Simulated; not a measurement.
# What passes: In chain with one Li atom in line

The transmission of an In chain with one Li atom in line, at zero bias (PBE). The grey steps count the channels that the perfect lead has open at each energy, the most that could pass. Spin–orbit coupling is left out. Both spins are treated alike.

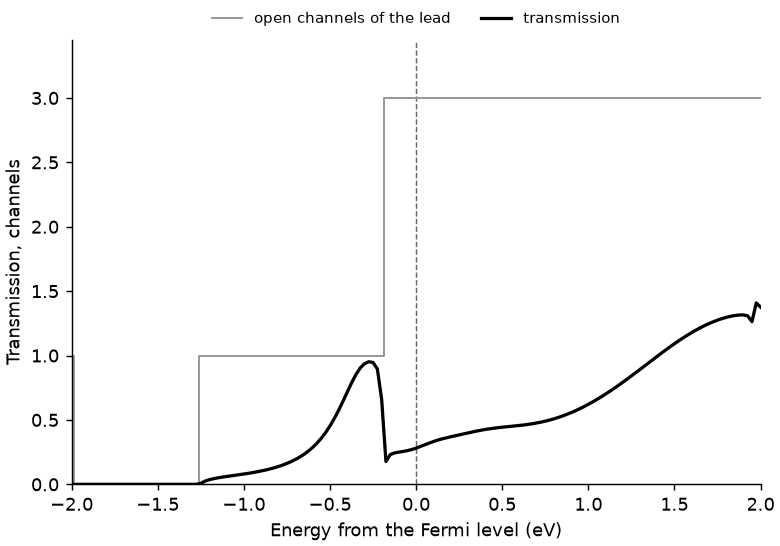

At the Fermi level the lead offers three channels for each spin, of which 0.281 gets through. That makes a conductance of 0.281 G₀ (G₀ = 2e²/h). The leads are straight, evenly spaced chains, which a free chain of such atoms needn't be. Between the leads the chain isn't straight: an atom stands 1.0 Å off the axis.

Unless a measurement is named, the values are calculated.

Run time: 79 s on 4 threads of Arm Neoverse V1, shared host (SCF and transmission, PBE, LiIn12, 13 atoms, k-mesh 1×1×2, cutoff 420 eV).
